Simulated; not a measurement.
**Single-point calculation of PrHg**

- system: PrHg (Pm-3m, 2 atoms in the cell)
- method: DFT, pbe96, plane waves, PAW, Ueff = 6 eV on Pr f

The structure was built on a prototype by a generator; it need not be a known phase.

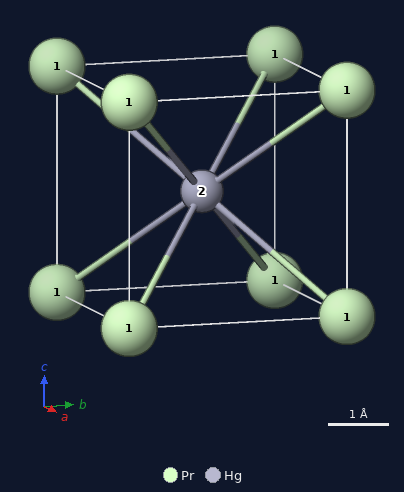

Fig. 1: The structure as given in the input (ball-and-stick view of the cell of the calculation, seen slightly off an axis; atoms are numbered from 1 in the order of the input). An atom can appear more than once, as a periodic image.

**Input file**
```yaml
crystal:
  lattice:
    - [3.8721886442, 0.0, 0.0]
    - [0.0, 3.8721886442, 0.0]
    - [0.0, 0.0, 3.8721886442]
  atoms:
    - { symbol: Pr, position: [0.0, 0.0, 0.0], spin: 2.0 }
    - { symbol: Hg, position: [0.5, 0.5, 0.5] }
basis:
  ecutwfc: 420
  ecutrho_ratio: 4
kpoints:
  mp_grid: { grid: [8, 8, 8] }
hamiltonian:
  xc: pbe96
  hubbard: { sites: [{ species: Pr, l: f, u_eff: 6.0 }] }
scf:
  occupations: { method: gaussian, width: 0.05 }
  max_iter: 60
output:
  forces: true
  stress: true
magnetization:
  spin_polarized: true
```

Hardware: 2 threads of Intel Xeon (Granite Rapids), 16 GiB of memory available, shared host.

Launch command:
```bash
dft run input.yaml --threads 2 --pin off --max-ram 2662MiB --backend cpu --events-out ev --progress --plain --runs-dir out
```

**What the program printed**
```
Error: YAML parse error: error: line 15 column 7: hamiltonian.xc: unknown variant `pbe96`, expected one of `lda`, `lda-pw`, `pw92`, `pbe`, `pbesol`, `rpbe`, `revpbe`, `blyp`, `pbe0`, `revpbe0`, `b3lyp`, `b3lyp5`, `hse06`, `wpbeh`, `hiss`, `lc_wpbe`, `cam_b3lyp`, `hf`, `r2scan`, `r2scanh`, `r2scan0`, `r2scan50`
  --> <input>:15:7
   |
13 |   mp_grid: { grid: [8, 8, 8] }
14 | hamiltonian:
15 |   xc: pbe96
   |       ^ hamiltonian.xc: unknown variant `pbe96`, expected one of `lda`, `lda-pw`, `pw92`, `pbe`, `pbesol`, `rpbe`, `revpbe`, `blyp`, `pbe0`, `revpbe0`, `b3lyp`, `b3lyp5`, `hse06`, `wpbeh`, `hiss`, `lc_wpbe`, `cam_b3lyp`, `hf`, `r2scan`, `r2scanh`, `r2scan0`, `r2scan50`
16 |   hubbard: { sites: [{ species: Pr, l: f, u_eff: 6.0 }] }
17 | scf:
   |
```

**Outcome**

- outcome: refused by the program
- space group (tolerance 0.01 Å): Pm-3m (221)

**Diagnosis**

The input was spoiled on purpose: an unknown functional (`hamiltonian.xc`). The program refused the input: “YAML parse error: error: line 15 column 7: hamiltonian.xc: unknown variant `pbe96`, expected one of `lda`, `lda-pw`, `pw92`, `pbe`, `pbesol`, `rpbe`, `revpbe`, `blyp`, `pbe0`, `revpbe0`, `b3lyp`, `b3lyp5`, `hse06`, `wpbeh`, `hiss`, `lc_wpbe`, `cam_b3lyp`, `hf`, `r2scan`, `r2scanh`, `r2scan0`, `r2scan50` --> …”

The run behind this (2 atoms in its input) lasted 0.02 s of wall time on 2 threads of Intel Xeon 6975P-C (Granite Rapids). The machine was shared, and the program was a development build.
